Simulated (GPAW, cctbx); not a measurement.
# Convergence of structure factors with the k-point mesh: Cu₅Si

Cu₅Si in the trigonal space group R32; a = 4.499 Å and c = 12.424 Å. Three structure factors of the conventional cell, by PBE in GPAW, with meshes from 2 × 2 × 2 to 6 × 6 × 6 at a cutoff of 450 eV. The geometry is the one relaxed with PBE.

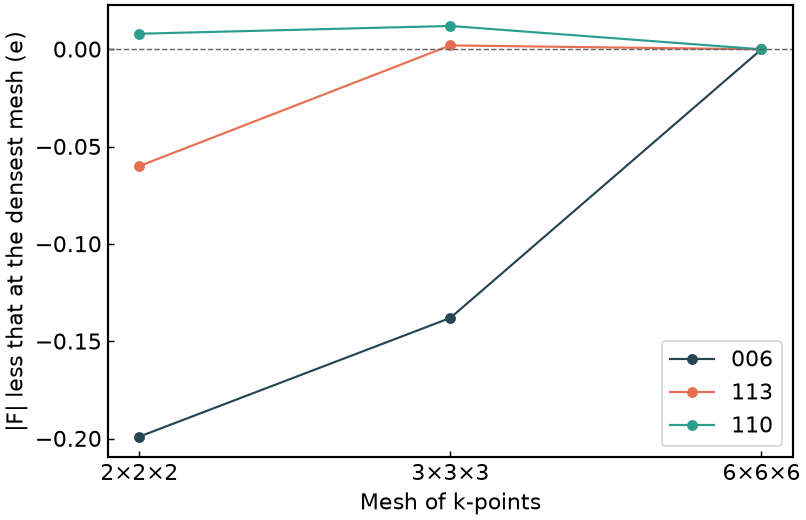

At 2 × 2 × 2 the worst of the three is off by 0.199 e from the last run. At 3 × 3 × 3, the last step before it, the difference is 0.138 e at most. Bonding changes these structure factors by 2.99, 2.58 and 1.36 e.

Unless a measurement is named, the values are calculated.

Wall times of the underlying runs (Cu5Si), on shared hosts:

| program | run | level | atoms | k-mesh | cutoff | hardware | runs | wall time |
| --- | --- | --- | --- | --- | --- | --- | --- | --- |
| GPAW | SCF and density | PBE | 6 | 6×6×6 | 450 eV | 4 MPI ranks of Arm Neoverse V1 | 1 | 21 s |
| cctbx | structure factors | – | – | – | – | 1 thread of Arm Neoverse V1 | 3 | 0.35 to 0.4 s each |
| GPAW | SCF and density | PBE | 6 | 2×2×2 | 450 eV | 4 MPI ranks of Arm Neoverse V1 | 1 | 10 s |
| GPAW | SCF and density | PBE | 6 | 3×3×3 | 450 eV | 4 MPI ranks of Arm Neoverse V1 | 1 | 12 s |

Each time is that of one step. Some steps read the files of earlier runs, which need not all be listed here.
